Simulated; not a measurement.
System: ZrS₂, space group P-3m1 (No. 164) (cell built by us, not taken from a database).

Input file:
```
crystal:
  lattice:
    - [3.5641671124, 0.0, 0.0]
    - [-1.7820835562, 3.0866592627, 0.0]
    - [0.0, 0.0, 5.9350537783]
  atoms:
    - { symbol: Zr, position: [0.0, 0.0, 0.0] }
    - { symbol: S, position: [0.3333333333, 0.6666666667, 0.2515421988] }
    - { symbol: S, position: [0.6666666667, 0.3333333333, 0.7484578012] }
kpoints:
  mp_grid: { grid: [6, 6, 4] }
hamiltonian:
  xc: r2scan
scf:
  occupations: { method: fixed }
dielectric: {}
```

Command:
```bash
dft run input.yaml --threads 2 --pin off --max-ram 20275MiB --backend cpu --events-out ev --progress --plain --runs-dir out
```

Computed with an electronic-structure code: Born effective charges by linear response at the zone centre, in units of the proton charge, Cartesian axes of the given cell; DFT, r2SCAN, plane waves, PAW. Level: r2SCAN, no spin polarisation.

- periodic directions: 3
- potentials: PAW
- wave cutoff: 500 eV
- k mesh: 6×6×4

What does the calculation give for the mean Born effective charge of each atom? The cases: Zr; S 1; S 2.

The largest in size is that of Zr, 5.22 e, and the charges add up to 0.00 e. Zr is the most anisotropic: its diagonal components run from 2.07 to 6.80 e. The Born charge xx, in e, is 6.797 for Zr, −3.399 for S 1 and −3.399 for S 2. The Born charge zz, in e, is 2.067 for Zr, −1.033 for S 1 and −1.033 for S 2.

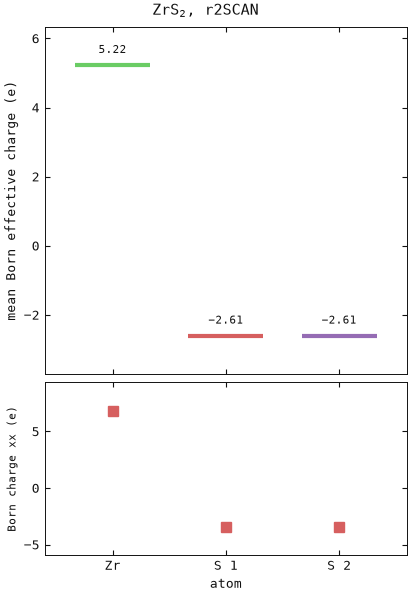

Run time: the run behind this (3 atoms in its input) took 2.7 min of wall time on 2 threads of AMD EPYC 7R13 (Zen 3), with a peak memory of 2.3 GiB. The host was shared, so the time is rough. The program was a development build.
